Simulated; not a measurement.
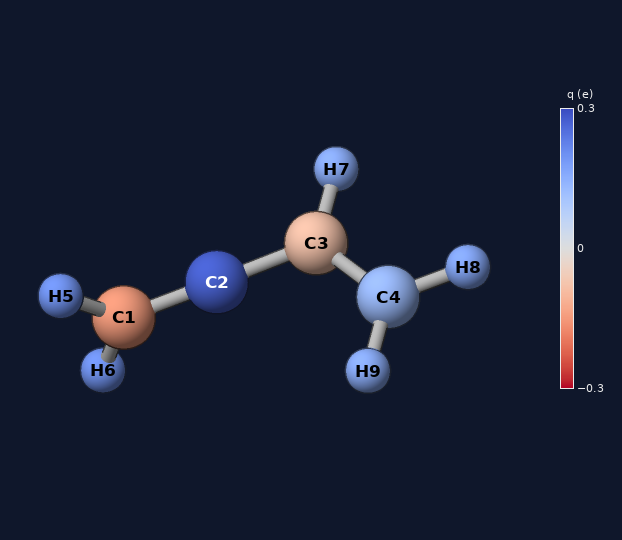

Atoms are coloured by their Mulliken charges. State: charge +1, singlet. Computed geometry: PBE-D4/def2-SVP optimisation. No frequency run is at hand to confirm it as a minimum. Level of theory: RKS PBE-D4/def2-SVP.

Which atom carries the highest charge (most positive or least negative)?

Answer. C2 (0.27 e).

And the lowest?

Answer. C1 (−0.14 e).

Give the Mulliken charges atom by atom.

```tsv
atom	value (e)
C1	−0.14
C2	0.27
C3	−0.08
C4	0.12
H5	0.19
H6	0.19
H7	0.15
H8	0.16
H9	0.15
```

Mulliken values depend strongly on the basis set and can even reverse the polarity of a bond.

The run behind this (9 atoms in its input) needed 8 s of wall time on 2 threads of Arm Neoverse V2. The host was shared, so the time is rough. The program was a development build.
